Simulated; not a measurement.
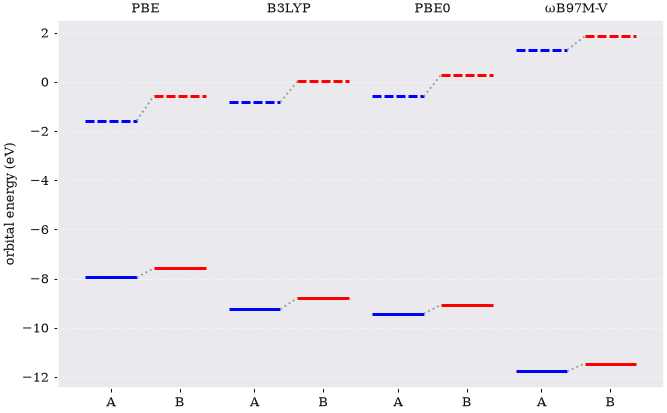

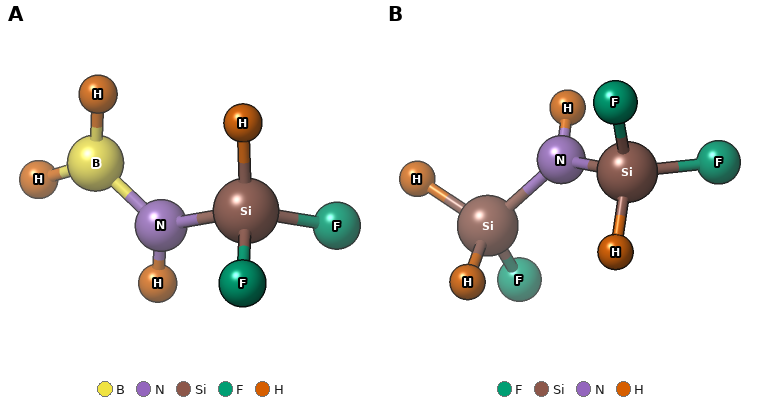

One change: A, BSiNH₄F₂ (SMILES BN[SiH](F)F), becomes B, Si₂NH₄F₃ (SMILES F[SiH2]N[SiH](F)F). BH₂ on N is replaced by SiH₂F (bound through Si). HOMO (solid) and LUMO (dashed) computed in def2-TZVPP at PBE0-D4/def2-TZVP geometries, both minima by their frequencies, gas phase. Empty levels above zero depend strongly on the basis.

What does the change do to HOMO and LUMO?

PBE: the HOMO rises by 0.38 eV, the LUMO rises by 1.01 eV, and the separation goes from 6.38 to 7.02 eV. B3LYP: the HOMO rises by 0.45 eV, the LUMO rises by 0.84 eV, and the separation goes from 8.42 to 8.81 eV. PBE0: the HOMO rises by 0.35 eV, the LUMO rises by 0.87 eV, and the separation goes from 8.83 to 9.35 eV. ωB97M-V: the HOMO rises by 0.31 eV, the LUMO rises by 0.55 eV, and the separation goes from 13.07 to 13.30 eV.

Do the functionals agree on the effect?

They agree on the direction for both levels; the HOMO shift lies between 0.31 and 0.45 eV and the LUMO shift between 0.55 and 1.01 eV, while the separations themselves differ by up to 6.7 eV between functionals.

Caveats: one conformer of each flexible molecule.
